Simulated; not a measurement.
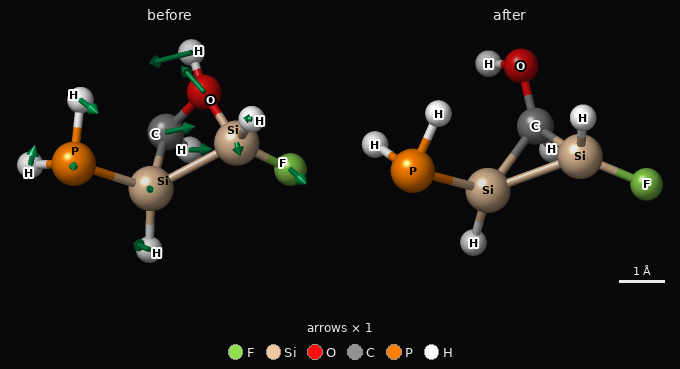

The structure of CH6FOPSi2 before (left) and after (right) a relaxation, at one scale. The green arrows give the displacements, at their true length.

A ball-and-stick model, seen from a free direction.

The run was meant to prepare an end point of a later path (hydrogen shift) calculation, from a guessed geometry; whether the relaxed structure still is that end point isn't judged here.

These are results of RKS PBE/def2-SVP, not measurements. Set-up: no spin polarisation; force threshold 0.02 eV/Å; at most 50 steps.

Question: Describe what moved and what it gained.

Answer: The relaxation stopped without meeting its thresholds, so the last structure isn't shown to be converged. It used up its limit of 50 steps. Over 47 accepted moves (49 points after the start) the energy falls by 2.871 eV. Largest force component: 4.7 eV/Å at the start, 0.11 eV/Å at the end. The line search rejected the trial steps at points 16, 40 of the run, counted from 0. An H atom moves most after the best rigid fit: 1.30 Å. By element the largest moves are H 1.30 Å, O 0.94 Å, C 0.75 Å, F 0.73 Å, Si 0.33 Å, P 0.20 Å. Near-neighbour distances that change, for instance: O–Si 1.684 → 2.912 Å, C–Si 2.328 → 1.889 Å, C–Si 1.861 → 1.986 Å, F–Si 1.533 → 1.644 Å. New bonds form: C–Si (2.33 → 1.89 Å). Bonds break: O–Si (1.68 → 2.91 Å). Bond angles that change, for instance: O–C–Si 101.1° → 129.0°, Si–Si–C 69.3° → 52.0°, F–Si–Si 115.4° → 130.5°. Among other motions, torsion angles change about Si–Si by about 30°. The run took 82 s on 2 threads of Intel(R) Xeon(R) 6975P-C (Granite Rapids), on a shared host, peak memory 0.2 GiB.
